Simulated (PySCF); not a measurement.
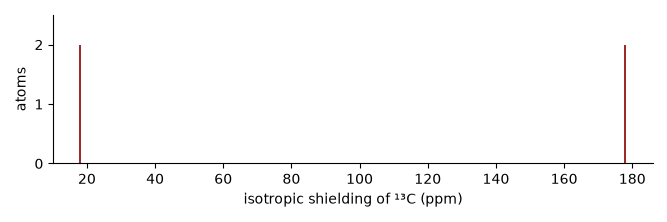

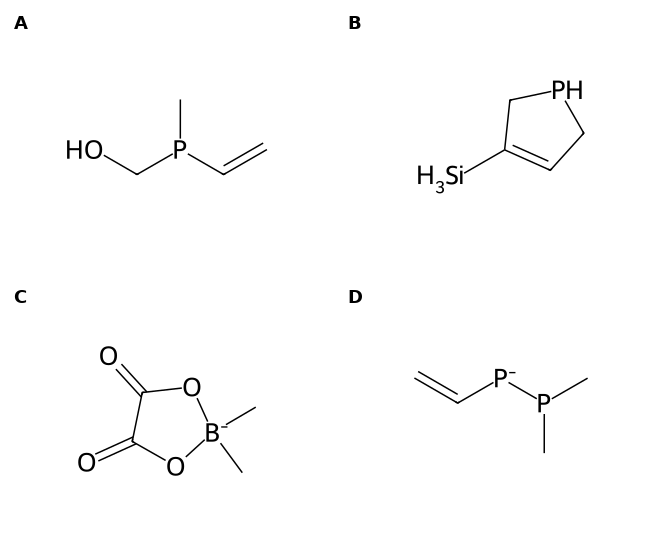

The sticks are computed shieldings of one of the molecules, for one fixed geometry (GFN2-xTB) with near-equal lines merged to their mean. Low shielding means a high chemical shift. Method: GIAO PBE0/pcSseg-1 NMR shielding, non-relativistic, gas phase (PySCF 2.14.0).

> Which molecule gives this pattern?

C, `C[B-]1(C)OC(=O)C(=O)O1`. Its 4 C atoms give lines at 18.1 (2 atoms), 178.0 (2 atoms) ppm.

The geometry is semi-empirical. Around B, P, Si such bond lengths and angles can be off by a tenth of an ångström or more and by several degrees, and values that hang on the shape move with them.

Time and hardware: 4 timed runs behind this (PBE0/pcSseg-1 NMR shielding; inputs of 15 atoms) took 40 s to 1.7 min of wall time each, on one thread (processor not recorded).
